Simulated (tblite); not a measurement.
**C4H14AlNSi2: frequency calculation**

The run: frequency calculation of C4H14AlNSi2. Method and program: GFN2-xTB harmonic vibrations, gas phase (tblite 0.8.0).

It belongs to a series of runs on one base structure; here: H on C replaced by N(SiH3)2.

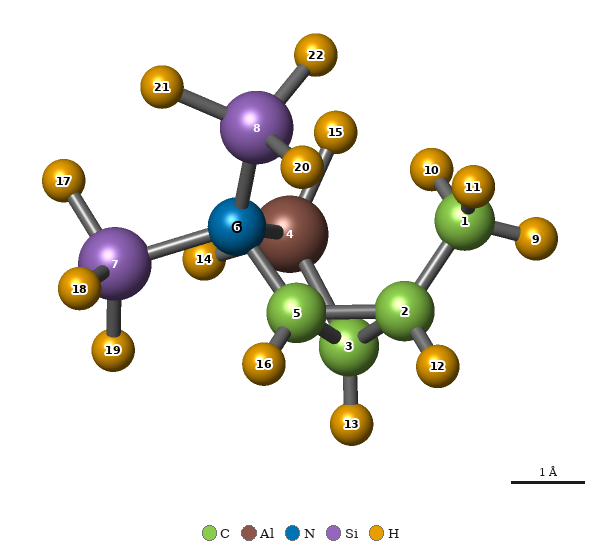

**Figure 1.** The structure (ball-and-stick view, seen at a tilt; atoms are numbered from 1 in the order of the input). Sticks mark near contacts.

### Input file
```
{"job": {"kind": "ir", "xc": "GFN2-xTB", "basis": "xTB"}, "charge": 0, "multiplicity": 1}
C      1.286619    -1.731143    -1.001825
C     -0.179932    -1.689049    -0.658395
C     -1.094686    -0.698110    -1.342341
Al    -0.179340     1.084071    -1.559665
C     -0.830460    -0.618210     0.153143
N     -0.140445     0.617070     0.544100
Si    -1.345646     1.752264     1.189884
Si     1.340486     0.431334     1.498833
H      1.433026    -2.373345    -1.869642
H      1.637227    -0.732168    -1.258156
H      1.880122    -2.129324    -0.178320
H     -0.590271    -2.680962    -0.465845
H     -2.065287    -1.098457    -1.637581
H     -1.109586     2.312128    -1.795876
H      1.322804     1.334851    -1.909548
H     -1.570676    -0.943548     0.882050
H     -0.683938     3.047980     1.244516
H     -1.689200     1.269164     2.534411
H     -2.531203     1.696484     0.342916
H      1.267488    -0.892795     2.113700
H      1.329006     1.462084     2.537771
H      2.503479     0.599066     0.635021
```

The first line tells a small driver script what to run in tblite; the rest is the geometry in Å.

Hardware: 1 CPU thread, shared host.

Launched with:
```bash
OMP_NUM_THREADS=1 python <driver script> task.json out
```

### What the program printed
```
mode    cm-1     km/mol
  1      90.1      0.57
  2     121.4      0.54
  3     135.7      0.12
  4     158.3      0.51
  5     192.0      1.86
  6     197.3      0.57
  7     223.4      2.25
  8     227.0      2.60
  9     257.1      0.68
 10     263.2     25.58
 11     313.5     11.64
 12     355.4      4.99
 13     392.0      5.66
 14     478.2     20.87
 15     513.7     26.25
 16     551.8     10.57
 17     566.8     13.82
 18     577.4     15.86
 19     589.3    500.54
 20     606.2     73.12
 21     618.6     61.83
 22     705.7     43.79
 23     739.2    167.50
 24     759.4    172.59
 25     779.6    354.01
 26     793.4    210.18
 27     802.0    297.49
 28     811.8    404.28
 29     817.9      9.49
 30     839.9    348.74
 31     865.8    109.21
 32     924.1    136.64
 33     947.0     38.01
 34     975.6     35.56
 35    1017.1     64.92
 36    1049.2     28.35
 37    1072.4     11.47
 38    1114.3     12.33
 39    1124.5     28.07
 40    1197.8      8.33
 41    1265.3      1.27
 42    1311.3     34.31
 43    1390.7      5.03
 44    1422.3     10.96
 45    1460.9     10.72
 46    1486.1      3.03
 47    1678.8    457.77
 48    1714.6    289.54
 49    2222.4    269.00
 50    2262.2    324.45
 51    2284.5    235.76
 52    2307.6    207.43
 53    2313.9    204.18
 54    2333.2    336.87
 55    2939.3     51.67
 56    2944.9     36.24
 57    2963.9    125.62
 58    2990.4     41.54
 59    3008.3     37.62
 60    3012.9     24.23
```

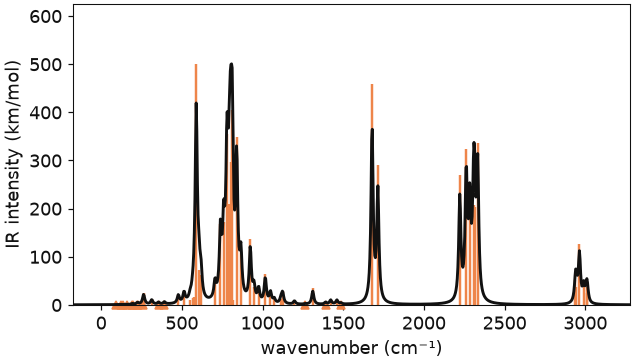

**Figure 2.** Harmonic infrared spectrum, unscaled: sticks (degenerate modes added up, dark ones marked on the axis) with a Lorentzian envelope of 16 cm⁻¹ full width, scaled to the tallest stick. 60 modes from 90 to 3013 cm⁻¹, none imaginary. The strongest line is at 589 cm⁻¹ (501 km/mol).

### Summary

| quantity | value |
| --- | --- |
| outcome | converged |
| total energy | −631.0450 eV |
| zero-point energy | 97.3230 kcal/mol |
| wall time | 1.3 s |
| peak memory | 0.18 GiB |

Hardware: one thread of Arm Neoverse V1. The machine was shared with other jobs.
